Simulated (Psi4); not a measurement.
# HF/pcseg-3 (density fitting, sweep point 4) run of GeH3F (fluorogermane)

What is the vertical ionisation energy of GeH3F (fluorogermane) at HF/pcseg-3 (density fitting, sweep point 4)? Input form: a Python script.

The results are computed with Psi4 1.11.

## 1. Starting point

GeH3F has 5 atoms, charge 0, and is taken as a singlet. As SMILES, `[F][GeH3]`. Geometry: relaxed at PBE0-D4/def2-TZVP.

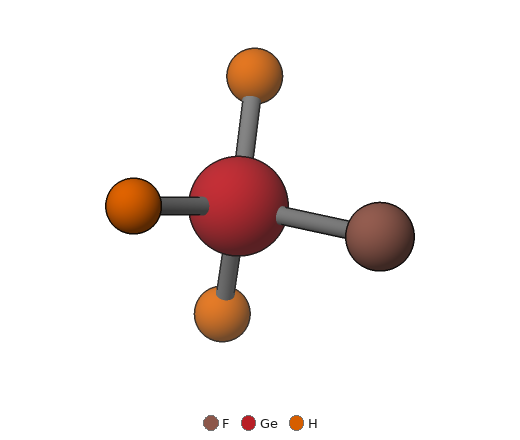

The structure, seen from a chosen angle (fluorine brown, germanium red, hydrogen orange).

## 2. A single-point energy at HF/pcseg-3 (density fitting, sweep point 4)

run.py

```python
import psi4

psi4.set_memory(1600000000)
psi4.set_num_threads(1)
psi4.core.set_output_file('fgeh3.out', False)

molecule = psi4.geometry("""
0 1
F     -1.97759839     0.89629710     2.19623970
Ge     0.12887932    -0.07861261    -0.13757206
H      2.51522547    -0.96753978     1.24457363
H     -1.18637006    -2.22609737    -1.57074035
H      0.61434996     2.23667984    -1.81054660
units au
symmetry c1
""")

psi4.set_options({
    'basis': 'pcseg-3',
    'puream': True,
    'scf_type': 'df',
})

e_tot = psi4.energy("scf")
print(f'scf energy: {e_tot:.10f} Eh')
```

Command:

```bash
python run.py
```

fgeh3.out:

```text
=> Loading Basis Set <=

    Name: PCSEG-3
    Role: ORBITAL
    Keyword: BASIS

         ---------------------------------------------------------
                                   SCF
                              RHF Reference
                        1 Threads,   1525 MiB Core
         ---------------------------------------------------------

  ==> Geometry <==

    Molecular point group: c1
    Full point group: C1

    Geometry (in Bohr), charge = 0, multiplicity = 1:

       Center              X                  Y                   Z               Mass
    ------------   -----------------  -----------------  -----------------  -----------------
         F           -1.705709100133     0.789435469416     1.889785782339    18.998403162730
         GE           0.400768609867    -0.185474240584    -0.444025977661    73.921177761000
         H            2.787114759867    -1.074401410584     0.938119712339     1.007825032230
         H           -0.914480770133    -2.332959000584    -1.877194267661     1.007825032230
         H            0.886239249867     2.129818209416    -2.117000517661     1.007825032230

  Running in c1 symmetry.

  Rotational constants: A =      2.57310  B =      0.33096  C =      0.33096 [cm^-1]
  Rotational constants: A =  77139.63264  B =   9921.99571  C =   9921.84621 [MHz]
  Nuclear repulsion =  126.699030089755894

  Charge       = 0
  Multiplicity = 1
  Electrons    = 44
  Nalpha       = 22
  Nbeta        = 22

  ==> Algorithm <==

  SCF Algorithm Type is DF.
  DIIS enabled.
  MOM disabled.
  Fractional occupation disabled.
  Guess Type is SAD.
  Energy threshold   = 1.00e-06
  Density threshold  = 1.00e-06
  Integral threshold = 1.00e-12

  ==> Primary Basis <==

  Basis Set: PCSEG-3
    Blend: PCSEG-3
    Number of shells: 69
    Number of basis functions: 227
    Number of Cartesian functions: 274
    Spherical Harmonics?: true
    Max angular momentum: 4

   => Loading Basis Set <=

    Name: (PCSEG-3 AUX)
    Role: JKFIT
    Keyword: DF_BASIS_SCF

  ==> Integral Setup <==

  DFHelper Memory: AOs need 0.162 GiB; user supplied 1.118 GiB.
  SCF_SUBTYPE=INCORE selected. In-core MEM_DF algorithm will be used.
  Using in-core AOs.

  ==> MemDFJK: Density-Fitted J/K Matrices <==

    J tasked:                   Yes
    K tasked:                   Yes
    wK tasked:                   No
    Memory [MiB]:              1144
    Algorithm:                 Core
    Schwarz Cutoff:           1E-12
    Mask sparsity (%):       3.0740
    Fitting Condition:        1E-10

   => Auxiliary Basis Set <=

  Basis Set: (PCSEG-3 AUX)
    Blend: DEF2-UNIVERSAL-JKFIT
    Number of shells: 103
    Number of basis functions: 397
    Number of Cartesian functions: 524
    Spherical Harmonics?: true
    Max angular momentum: 5

  Minimum eigenvalue in the overlap matrix is 1.5978340074E-04.
  Reciprocal condition number of the overlap matrix is 2.1020797025E-05.
    Using symmetric orthogonalization.

  ==> Pre-Iterations <==

  SCF Guess: Superposition of Atomic Densities via on-the-fly atomic UHF (no occupation information).

   -------------------------
    Irrep   Nso     Nmo
   -------------------------
     A        227     227
   -------------------------
    Total     227     227
   -------------------------

  ==> Iterations <==

                           Total Energy        Delta E     RMS |[F,P]|

   @DF-RHF iter SAD: -2172.43254674389436   -2.17243e+03   0.00000e+00
   @DF-RHF iter   1: -2175.45506114776799   -3.02251e+00   1.11438e-02 ADIIS/DIIS
   @DF-RHF iter   2: -2175.95912217252589   -5.04061e-01   9.99019e-03 ADIIS/DIIS
   @DF-RHF iter   3: -2176.64597371441914   -6.86852e-01   3.95931e-04 ADIIS/DIIS
   @DF-RHF iter   4: -2176.64981773222371   -3.84402e-03   1.35866e-04 ADIIS/DIIS
   @DF-RHF iter   5: -2176.65016348024255   -3.45748e-04   5.24247e-05 DIIS
   @DF-RHF iter   6: -2176.65022903476438   -6.55545e-05   1.01472e-05 DIIS
   @DF-RHF iter   7: -2176.65023484374933   -5.80898e-06   2.58262e-06 DIIS
   @DF-RHF iter   8: -2176.65023524085518   -3.97106e-07   5.52472e-07 DIIS
  Energy and wave function converged.

  ==> Post-Iterations <==

    Orbital Energies [Eh]
    ---------------------

    Doubly Occupied:

       1A   -405.141469     2A    -52.084776     3A    -46.171937
       4A    -46.171425     5A    -46.171424     6A    -26.249211
       7A     -7.200239     8A     -5.178575     9A     -5.176940
      10A     -5.176939    11A     -1.671889    12A     -1.655957
      13A     -1.655955    14A     -1.651188    15A     -1.651188
      16A     -1.522361    17A     -0.762816    18A     -0.628791
      19A     -0.628791    20A     -0.606941    21A     -0.486838
      22A     -0.486805

    Virtual:

      23A      0.070525    24A      0.073077    25A      0.108838
      26A      0.108857    27A      0.123155    28A      0.123160
      29A      0.214876    30A      0.239724    31A      0.249786
      32A      0.249790    33A      0.297207    34A      0.297219
      35A      0.317431    36A      0.348364    37A      0.395747
      38A      0.395751    39A      0.406127    40A      0.406130
      41A      0.430584    42A      0.496123    43A      0.546360
      44A      0.546377    45A      0.619533    46A      0.670253
      47A      0.670269    48A      0.675668    49A      0.705428
      50A      0.712692    51A      0.712699    52A      0.833310
      53A      0.833326    54A      0.850946    55A      0.872311
      56A      0.872316    57A      0.887992    58A      0.888000
      59A      1.075599    60A      1.113187    61A      1.113208
      62A      1.162788    63A      1.162832    64A      1.259007
      65A      1.260031    66A      1.297768    67A      1.357364
      68A      1.357383    69A      1.361314    70A      1.361331
      71A      1.394290    72A      1.454319    73A      1.454365
      74A      1.476017    75A      1.692746    76A      1.692758
      77A      1.736859    78A      1.790069    79A      1.809488
      80A      1.828568    81A      1.828582    82A      1.870908
      83A      1.887021    84A      1.887038    85A      2.126989
      86A      2.127104    87A      2.147488    88A      2.155762
      89A      2.229818    90A      2.229902    91A      2.338282
      92A      2.338314    93A      2.393629    94A      2.464243
      95A      2.464269    96A      2.556841    97A      2.556861
      98A      2.598421    99A      2.605049   100A      2.605070
     101A      2.653999   102A      2.671200   103A      2.671309
     104A      2.752758   105A      2.849508   106A      2.854159
     107A      2.854196   108A      3.004384   109A      3.004487
     110A      3.202432   111A      3.202541   112A      3.202610
     113A      3.298748   114A      3.298823   115A      3.334526
     116A      3.417696   117A      3.423933   118A      3.423946
     119A      3.670417   120A      3.747128   121A      3.792158
     122A      3.792201   123A      3.826548   124A      3.826567
     125A      4.067782   126A      4.087550   127A      4.087573
     128A      4.133649   129A      4.194972   130A      4.221415
     131A      4.235059   132A      4.284575   133A      4.284598
     134A      4.545218   135A      4.545226   136A      4.672686
     137A      4.740923   138A      4.740961   139A      4.801360
     140A      4.820882   141A      4.820910   142A      5.194876
     143A      5.194902   144A      5.381493   145A      5.403718
     146A      5.462766   147A      5.469734   148A      5.469864
     149A      5.499459   150A      5.499487   151A      5.769647
     152A      6.294774   153A      6.348848   154A      6.348885
     155A      7.868372   156A      7.915094   157A      7.915116
     158A      7.969968   159A      7.969991   160A      8.012460
     161A      8.182672   162A      8.250892   163A      8.250932
     164A      8.283723   165A      8.367415   166A      8.367471
     167A      8.406592   168A      8.406603   169A      8.408871
     170A      8.774849   171A      8.776988   172A      8.776988
     173A      8.793260   174A      8.845655   175A      8.845665
     176A      8.881713   177A      8.881719   178A      8.896754
     179A      9.140576   180A      9.140581   181A      9.313381
     182A      9.313392   183A      9.339227   184A      9.562925
     185A      9.573573   186A      9.573585   187A      9.584042
     188A      9.584055   189A      9.603881   190A      9.685203
     191A      9.685245   192A      9.696388   193A      9.698120
     194A      9.790152   195A      9.818156   196A      9.818289
     197A     10.078181   198A     10.078390   199A     10.134514
     200A     10.255613   201A     10.255652   202A     10.402746
     203A     10.457450   204A     10.457492   205A     11.501147
     206A     12.108920   207A     12.134165   208A     12.289850
     209A     12.289887   210A     12.754262   211A     12.754290
     212A     12.927147   213A     19.768395   214A     19.778004
     215A     19.778063   216A     19.790918   217A     19.812331
     218A     19.812368   219A     20.213452   220A     20.217032
     221A     20.217047   222A     27.819602   223A     27.819606
     224A     27.962839   225A     27.962841   226A     28.067562
     227A     57.431859

    Final Occupation by Irrep:
              A
    DOCC [    22 ]
    NA   [    22 ]
    NB   [    22 ]

  @DF-RHF Final Energy: -2176.65023524085518

   => Energetics <=

    Nuclear Repulsion Energy =            126.6990300897558939
    One-Electron Energy =               -3290.4340026961199328
    Two-Electron Energy =                 987.0847373655086585
    Total Energy =                      -2176.6502352408551815

Computation Completed

Properties will be evaluated at   0.000000,   0.000000,   0.000000 [a0]

Properties computed using the SCF density matrix

 Multipole Moments:

 ------------------------------------------------------------------------------------
     Multipole            Electronic (a.u.)      Nuclear  (a.u.)        Total (a.u.)
 ------------------------------------------------------------------------------------

 L = 1.  Multiply by 2.5417464519 to convert [e a0] to [Debye]
 Dipole X            :          0.3705536            0.2320869            0.6026405
 Dipole Y            :         -0.1709052           -0.1077987           -0.2787039
 Dipole Z            :         -0.4109882           -0.2568343           -0.6678225
 Magnitude           :                                                    0.9417209

 ------------------------------------------------------------------------------------

	total time  =          2 seconds =       0.03 minutes
```

The script printed:

```text
scf energy: -2176.6502352409 Eh
```

It took 2.6 s on 1 thread of AMD EPYC 9R45 (Zen 5), shared host; peak memory 0.43 GiB.

(Part 1 of 2 ends here.)
